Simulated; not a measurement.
# Black arsenene monolayer in a perpendicular field, part 2 of 2

Wanted: the out-of-plane response of the black arsenene monolayer. A positive field points along +c.

Plane-wave DFT, PBE-D3(BJ), built-in PAW (set soft_1); PAW set soft_1.

So far. Step 2 (Relaxation): The lattice constant a goes from 4.750 to 4.512 Å.

### 3. Atoms held, field 0

A sawtooth potential applies the field, turning back in the middle of the vacuum. With the dipole correction the typed value is the field outside the slab. The induced dipole is small, so the SCF threshold is tight.

The cell differs from the one that the last finished run ended in (c 35.980 → 20.405 Å).

input.yaml

```yaml
crystal:
  lattice:
    - [4.5118682076, 0.0, 0.0]
    - [0.0, 3.6982364802, 0.0]
    - [0.0, 0.0, 20.4051528433]
  atoms:
    - { symbol: As, position: [0.062791138, 0.0, 0.4410650618] }
    - { symbol: As, position: [0.4372944687, 0.5, 0.441065743] }
    - { symbol: As, position: [0.937208862, 0.0, 0.5589349382] }
    - { symbol: As, position: [0.5627055313, 0.5, 0.558934257] }
kpoints:
  mp_grid: { grid: [10, 12, 1] }
  band_path:
    path:
      - [0, 0, 0]
      - [0.5, 0, 0]
      - [0.5, 0.5, 0]
      - [0, 0, 0]
      - [0, 0.5, 0]
      - [0.5, 0.5, 0]
    npoints: 16
hamiltonian:
  xc: pbe
  dispersion: d3bj
  pseudopotentials: { kind: paw, paw: { folder: soft_1 } }
scf:
  occupations: { method: fermi_dirac, width: 0.02585 }
  convergence: { dr2_threshold: 1.0e-10 }
efield:
  axis: 3
  dipole_correction: true
  ramp_position: 0.97
  ramp_width: 0.06
  amplitude: 0
output:
  dos: { projected: true, e_range: [-6, 5] }
  write_potential: true
  write_density: true
  volumetric_format: npy
  elf: true
```

Started as:

```console
$ dft run input.yaml --threads 2 --pin off --max-ram 3072MiB --backend cpu --events-out ev --progress --plain --runs-dir out
```

Numbers of over 12 decimals in the logs are rounded to 6 here.

Log:

```text
[...]
Crystal: 4 atoms, lattice volume = 340.479 Å³
Basis set: ecut = 420 eV, 6655 PW (Γ)
Bands: 36, of which v1, the nominal top of the filled ones, is band 30 counted from 1 (29 counted from 0)
Symmetry: 2 space group operations
k-points: 42 of 120 (time reversal used)
[...]
SCF iter   1: F=—  HF=-19425.504088 eV  |F-HF|=—  |Δ(HF+E_count)|=         —  Δρ=1.42e-2  dr2=5.57e-1  ethr=9.23e-4  p=0.000 e·Å  D=1.70e-14 V/Å  ΔV_dip=-0.00 eV  dr2_dipole=9.30e-14  V_vac-E_F(+/−)=5.01/5.01 eV  ⟨swp⟩=1.0  Hψ=8454  notcnv=0
efield: sawtooth ramp at fractional position 0.9700 (set: `efield.ramp_position`, or a place that a band, a saddle search or an elastic batch's reference lends), width 0.0600; the density the first Hamiltonian is built on has a dipole p = 0.000 e·Å; the dipole correction subtracts the counter field D = 1.70e-14 V/Å, which shifts the + side's vacuum level by -0.00 eV against the − side's; the planar-averaged density in the ramp window peaks in size at 8.2e-7 e/Å³
[...]
SCF iter   2: F=—  HF=-19425.437067 eV  |F-HF|=—  |Δ(HF+E_count)|=   6.70e-2  Δρ=7.65e-3  dr2=1.57e-1  ethr=9.23e-4  p=0.000 e·Å  D=8.88e-8 V/Å  ΔV_dip=-0.00 eV  dr2_dipole=2.56e-13  V_vac-E_F(+/−)=4.55/4.55 eV  ⟨swp⟩=3.0  Hψ=2025  notcnv=0  defer=3
[...]
SCF iter  11: F=-19425.419459 eV  HF=-19425.419459 eV  |F-HF|=7.28e-12  |Δ(HF+E_count)|=  3.20e-10  Δρ=8.36e-8  dr2=2.58e-11  ethr=1.00e-12  p=-0.000 e·Å  D=-4.24e-8 V/Å  ΔV_dip=0.00 eV  dr2_dipole=3.15e-13  V_vac-E_F(+/−)=4.04/4.04 eV  ⟨swp⟩=4.8  Hψ=4478  notcnv=0
the search or the solves at the SCF's close seem to have found levels that the self-consistency loop had missed (the run counts 1). By its estimate they hold under 1e-12 electrons; where the run keeps them, the occupations were computed again with them
SCF 1 converged in 11 iterations: F = -19425.419459 eV  dr2 = 2.58e-11
[...]
NSCF: frozen V_eff on 81 k-points
efield: sawtooth ramp at fractional position 0.9700 (kept from the solve that this one continues, or follows in the run), width 0.0600; the density the first Hamiltonian is built on has a dipole p = -0.000 e·Å; the dipole correction subtracts the counter field D = -4.24e-8 V/Å, which shifts the + side's vacuum level by +0.00 eV against the − side's; the planar-averaged density in the ramp window peaks in size at 8.3e-7 e/Å³
WARN: The output density's exchange-correlation potential varies sharply where the density is thin. Do not read a vacuum level from v_tot or v_xc, or from such a field of the output density. On a cell that repeats whose density bears no net charge and no dipole along the vacuum's axis use v_es (v_loc + v_h of the components); under efield.dipole_correction with no amplitude use v_es + v_field, which holds any externa [...]
SCF converged after 11 iterations
Free energy (F): -19425.419459 eV
[...]
Internal energy: -19425.419458 eV  (E = F + TS)
E sigma→0 (E₀):  -19425.419459 eV
Entropy (-TS):   -0.000001 eV (-0.000 meV/atom)
Fermi energy:    -0.467031 eV
Dipole field:    D = -0.000001 V/Å  (p = -0.000001 e·Å, saw-weighted, corrected)
Work function:   Φ+ = 4.0428 eV   Φ− = 4.0428 eV
Levels:          The Fermi level and band energies are counted from a zero that moves with the ramp; work functions are not
[...]
--- Band table (eV; the first three rows and the last of 42) ---
  k-point 0: bands = [... 26 lower, -3.8575, -2.6666, -2.1948, -0.9490, -0.2335, 1.1895, 1.7628, 2.4672, ... 2 higher]
  k-point 1: bands = [... 26 lower, -4.0624, -2.6190, -2.4078, -1.0107, -0.1677, 1.6492, 2.0427, 2.0616, ... 2 higher]
  k-point 2: bands = [... 26 lower, -4.4387, -2.7648, -2.4943, -1.2049, 0.0273, 1.2128, 2.2471, 2.6865, ... 2 higher]
  k-point 41: bands = [... 26 lower, -4.9201, -4.9196, -2.4956, -2.4946, 1.7568, 1.7582, 3.8742, 3.8744, ... 2 higher]
```

Run time: 47 s. Hardware: 2 threads of Arm Neoverse V1, shared host; peak memory 0.9 GiB; 93 s of CPU time.

Reading the cycles: dr2 is the Hartree energy of the density residual (eV), the measure of convergence; HF is the Harris–Foulkes estimate of the energy, which meets the free energy F at convergence.

This step gave:

* dipole along the normal: -1.17e-6 e·Å
* gap along the path: 0.3869 eV
* smallest direct gap along the path: 0.5162 eV
* ionisation energy, upper face: 4.196 eV
* electron affinity, upper face: 3.809 eV
* gap, the smaller of path and mesh: 0.3869 eV

Running mean over a fixed 2.7 Å (it still follows the layers) of the planar mean; the ramp of the sawtooth is left out. Electron's electrostatic potential energy less the Fermi level against z:

```csv
z (Å),electron's electrostatic potential energy less the Fermi level (eV)
4,4.04
6,3.98
8,-0.0217
10,-3.04
12,-1.29
14,3.85
16,4.04
```

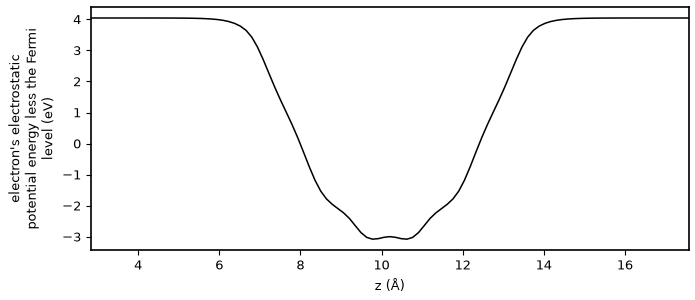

Electron's electrostatic potential energy less the Fermi level against z.

The density of states has structure finer than the step of the table below, so its rows give means over 0.5 eV, whole bins alone (the curve runs from -6 to 2.22 eV). Peaks (eV: height): -4.29: 4.29, -2.36: 3.57, -2.20: 4.66, -1.37: 3.87, 1.42: 3.80, 1.91: 4.97, 2.16: 4.69.

Density of states against energy, zero at the Fermi level of the run, which the smearing sets inside the gap; means over each step:

```csv
energy (eV),density of states (states/eV a cell)
-5.5,1.07
-5.0,1.83
-4.5,2.93
-4.0,2.57
-3.5,2.38
-3.0,2.46
-2.5,2.74
-2.0,3.50
-1.5,2.75
-1.0,1.29
-0.5,0.493
0.0,0.00285
0.5,0.914
1.0,2.55
1.5,2.88
```

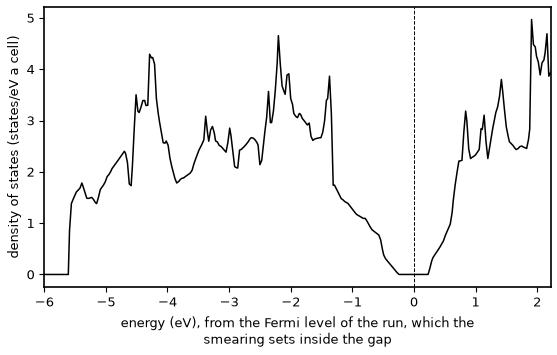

Density of states, plotted against energy.

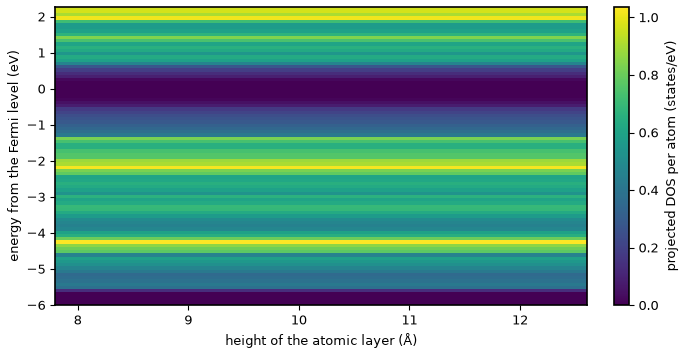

Projected DOS per atom over height of the atomic layer and energy from the Fermi level. Layers: As2 As2 from below.

The electronic bands at the labelled points (eV, zero at the Fermi level of the run, which the smearing sets inside the gap):

```csv
point,band 27,band 28,band 29,band 30,band 31,band 32,band 33,band 34
Γ,-3.39,-2.20,-1.73,-0.48,0.23,1.66,2.23,2.93
X,-2.26,-2.25,-1.05,-1.05,1.09,1.09,2.23,2.23
S,-4.45,-4.45,-2.03,-2.03,2.22,2.23,4.34,4.34
Γ,-3.39,-2.20,-1.73,-0.48,0.23,1.66,2.23,2.93
Y,-2.64,-2.63,-2.31,-2.31,0.79,0.79,1.16,1.16
S,-4.45,-4.45,-2.03,-2.03,2.22,2.23,4.34,4.34
```

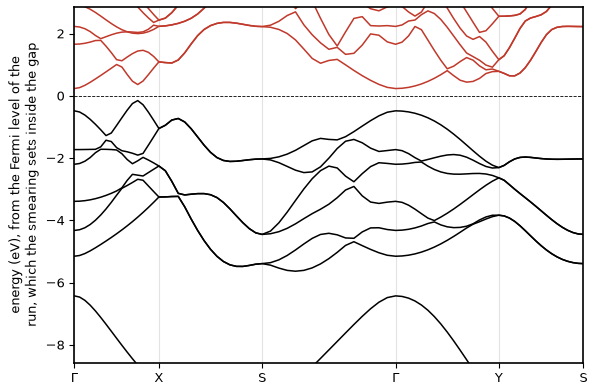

Electronic bands along the path; lines of filled and empty bands in two colours.

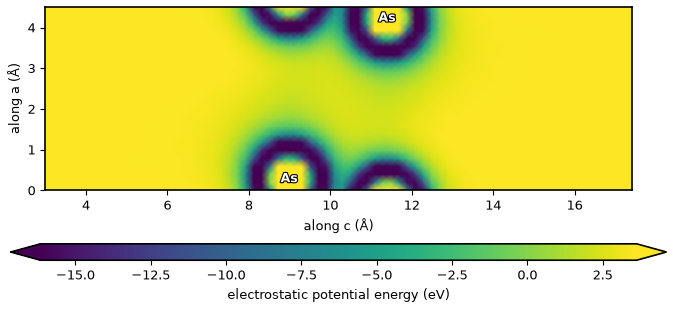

Electrostatic potential energy in the ca plane at fractional y = 0.000, with atoms of As within 0.2 Å of it. With pseudopotentials it is smooth inside the atoms' cores, unlike the true potential. The far vacuum is left out of the map.

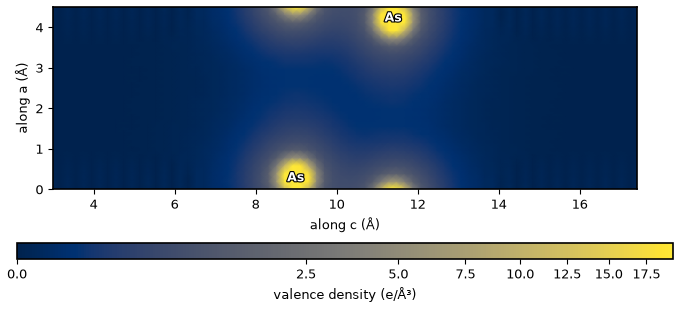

Valence density in the ca plane at fractional y = 0.000, with atoms of As within 0.2 Å of it. It is the smooth field of the valence electrons, not physical close to the nuclei. The colour scale is stretched toward low values. The far vacuum is left out of the map.

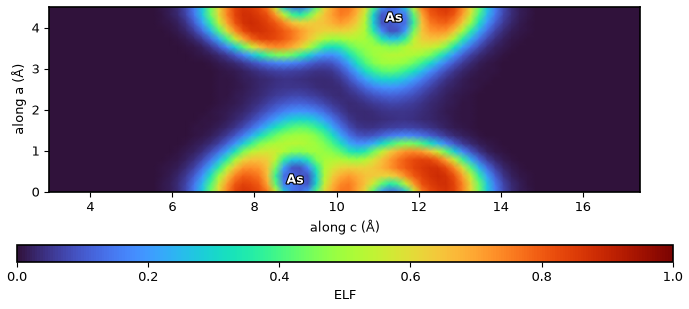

ELF in the ca plane at fractional y = 0.000, with atoms of As within 0.2 Å of it. It is the smooth field of the valence electrons, not physical close to the nuclei. The far vacuum is left out of the map.

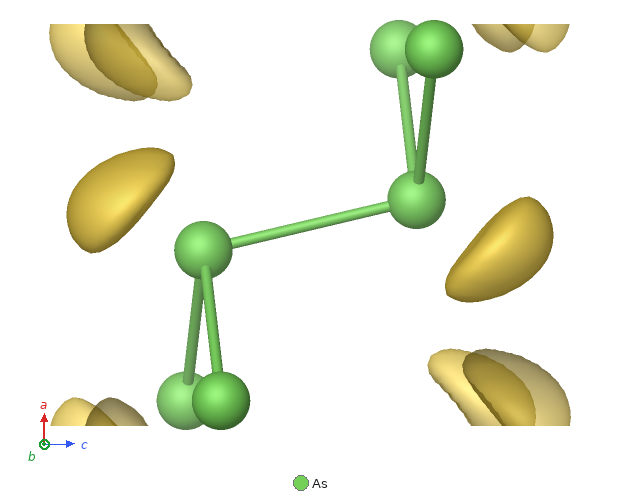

Surface of ELF = 0.81.

The gap is 0.39 eV, with the valence edge 4.20 eV and the conduction edge 3.81 eV under the upper vacuum level.

### 4. Atoms held, field 0.1 V/Å

input.yaml, as its differences from that of step 3:

```diff
@@ -31,7 +31,6 @@
   dipole_correction: true
-  ramp_position: 0.97
-  ramp_width: 0.06
-  amplitude: 0
+  ramp_position: 0.9456
+  ramp_width: 0.1088
+  amplitude: 0.1
 output:
-  dos: { projected: true, e_range: [-6, 5] }
   write_potential: true
@@ -39,2 +38 @@
   volumetric_format: npy
-  elf: true
```

Log:

```text
[...]
Crystal: 4 atoms, lattice volume = 340.479 Å³
Basis set: ecut = 420 eV, 6655 PW (Γ)
Bands: 36, of which v1, the nominal top of the filled ones, is band 30 counted from 1 (29 counted from 0)
Symmetry: 2 space group operations
k-points: 42 of 120 (time reversal used)
[...]
k-point 0: bands = [... 26 lower, -3.8580, -2.6671, -2.1953, -0.9495, -0.2346, 1.1889, 1.7624, 2.4667, ... 2 higher]
  k-point 1: bands = [... 26 lower, -4.0630, -2.6196, -2.4083, -1.0112, -0.1689, 1.6486, 2.0422, 2.0611, ... 2 higher]
  k-point 2: bands = [... 26 lower, -4.4392, -2.7652, -2.4948, -1.2054, 0.0262, 1.2123, 2.2466, 2.6860, ... 2 higher]
  k-point 41: bands = [... 26 lower, -4.9206, -4.9201, -2.4961, -2.4951, 1.7561, 1.7575, 3.8736, 3.8739, ... 2 higher]
[key lines of the parts left out:]
SCF converged after 11 iterations
Free energy (F): -19425.421778 eV
Fermi energy:    -0.467872 eV
Dipole field:    D = 0.024645 V/Å  (p = 0.046373 e·Å, saw-weighted, corrected)
```

Elapsed: 46 s, on 2 threads; peak memory 0.8 GiB; 91 s of CPU time.

The dipole is 0.0464 e·Å, and the gap 0.386 eV.

### 5. Single point, field -0.1 V/Å

input.yaml, as its differences from that of step 4:

```diff
@@ -33,3 +33,3 @@
   ramp_width: 0.1088
-  amplitude: 0.1
+  amplitude: -0.1
 output:
```

Log:

```text
[...]
Crystal: 4 atoms, lattice volume = 340.479 Å³
Basis set: ecut = 420 eV, 6655 PW (Γ)
Bands: 36, of which v1, the nominal top of the filled ones, is band 30 counted from 1 (29 counted from 0)
Symmetry: 2 space group operations
k-points: 42 of 120 (time reversal used)
[...]
k-point 0: bands = [... 26 lower, -3.8580, -2.6671, -2.1953, -0.9495, -0.2346, 1.1889, 1.7624, 2.4667, ... 2 higher]
  k-point 1: bands = [... 26 lower, -4.0630, -2.6196, -2.4083, -1.0112, -0.1689, 1.6486, 2.0422, 2.0611, ... 2 higher]
  k-point 2: bands = [... 26 lower, -4.4392, -2.7652, -2.4948, -1.2054, 0.0262, 1.2123, 2.2466, 2.6860, ... 2 higher]
  k-point 41: bands = [... 26 lower, -4.9206, -4.9201, -2.4961, -2.4951, 1.7561, 1.7575, 3.8736, 3.8739, ... 2 higher]
[key lines of the parts left out:]
SCF converged after 11 iterations
Free energy (F): -19425.421778 eV
Fermi energy:    -0.467872 eV
Dipole field:    D = -0.024645 V/Å  (p = -0.046373 e·Å, saw-weighted, corrected)
```

The job ended after 46 s (2 threads; peak memory 0.8 GiB; 91 s of CPU time).

The dipole is -0.0464 e·Å, and the gap 0.386 eV.

### 6. Response, atoms held

This step: plane-wave DFT, PBE-D3(BJ), built-in PAW (set soft_1); response to a field along the normal, atoms held; PAW set soft_1.

The dipoles give the slope, and the difference of two potentials shows where the field is screened.

This step gave:

```yaml
equivalent_conductor_thickness_p_eps_0ae: 5.029 Å
distance_between_the_outer_atoms: 2.405 Å
```

Table of dipole of the cell by applied field:

```csv
applied field (V/Å),dipole of the cell (e·Å)
-0.1000,-0.0464
0.0000,-1.2e-6
0.1000,0.0464
```

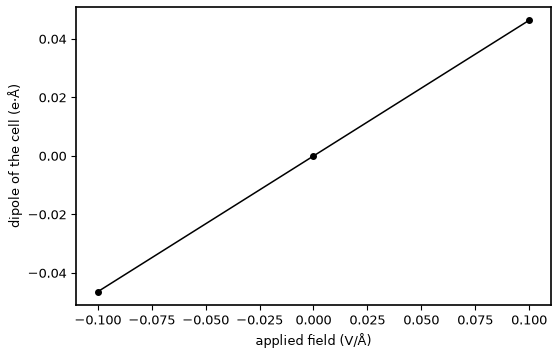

Dipole of the cell against applied field.

Local field over the applied field, running mean. From the potentials at -0.1 and 0.1 V/Å; running mean over 2.5 Å. Table of local field over applied field by z:

```csv
z (Å),local field over applied field
4.5,0.998
5.0,0.994
5.5,0.983
6.0,0.954
6.5,0.883
7.0,0.746
7.5,0.560
8.0,0.381
8.5,0.223
9.0,0.0927
9.5,0.0308
10.0,0.0351
10.5,0.0333
11.0,0.0363
11.5,0.113
12.0,0.252
12.5,0.413
13.0,0.596
13.5,0.777
14.0,0.901
14.5,0.962
15.0,0.986
15.5,0.995
16.0,0.998
```

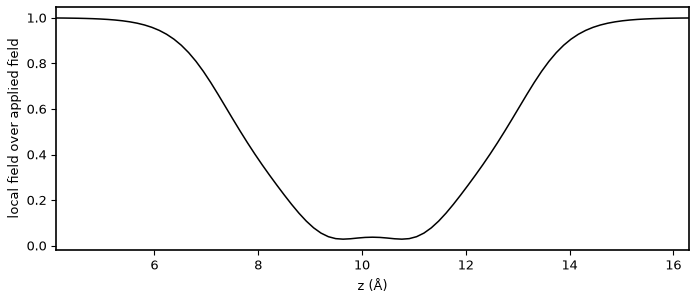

Local field over applied field against z.

Electrons, planar mean, per unit field. The induced electron density by z:

```csv
z (Å),induced electron density (e/Å³ per V/Å)
4.5,7.9e-6
5.0,2.5e-5
5.5,7.5e-5
6.0,2.2e-4
6.5,5.9e-4
7.0,0.00150
7.5,0.00316
8.0,0.00412
8.5,0.00115
9.0,-7.4e-4
9.5,6.7e-4
10.0,7.3e-4
10.5,-0.00102
11.0,-1.7e-4
11.5,6.3e-4
12.0,-0.00197
12.5,-0.00418
13.0,-0.00281
13.5,-0.00127
14.0,-4.9e-4
14.5,-1.8e-4
15.0,-6.1e-5
15.5,-2.0e-5
16.0,-6.4e-6
```

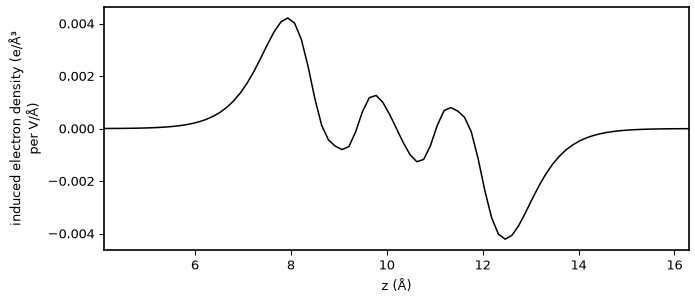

Induced electron density, plotted against z.

The smaller of the gaps on the path and on the k-mesh, counted as 0 under 0.03 eV. The gap stays at 0.387 eV for applied field from -0.1 to 0.1 V/Å.

By hand: between -0.1 and 0.1 V/Å the dipole changes by 0.09275 e·Å, a slope of 0.4637 e·Å²/V. A perfect conductor of thickness t has p = ε₀AEt, so t = 180.95 × 0.4637 / 16.686 = 5.03 Å (e/ε₀ = 180.95 V·Å, A in Å²).

The induced dipole is that of a conductor 5.03 Å thick.

### 7. Summary of results

* gap without field: 0.387 eV
* ionisation energy, upper face: 4.20 eV
* electron affinity, upper face: 3.81 eV
* equivalent conductor thickness, atoms held: 5.03 Å

In words: The induced dipole equals that of a perfect conductor 5.03 Å thick, while the outer atoms lie 2.41 Å apart; an out-of-plane ε follows only once a thickness t is chosen, by 1 − 1/ε = 5.03 Å / t. The gap stays within 0.01 eV of 0.39 eV over the fields run, up to 0.1 V/Å in size. Semilocal functionals give gaps that are too small, and excitons are not included. Spin-orbit coupling is left out.

[Logs are printed without paths, hosts, clocks, repeated set-up lines and the standing remarks that a program may print on its own settings, such as how far it seeks lower states.]

[Hosts, paths, dates, database ids (printed as entryN), source tags and the programs' standing remarks are cut or masked in the printed files.]

[Maps of the electrostatic potential energy from the program leave out the sawtooth potential of an applied field or a dipole correction, so their vacuum need not be flat; planar profiles and work functions include it.]
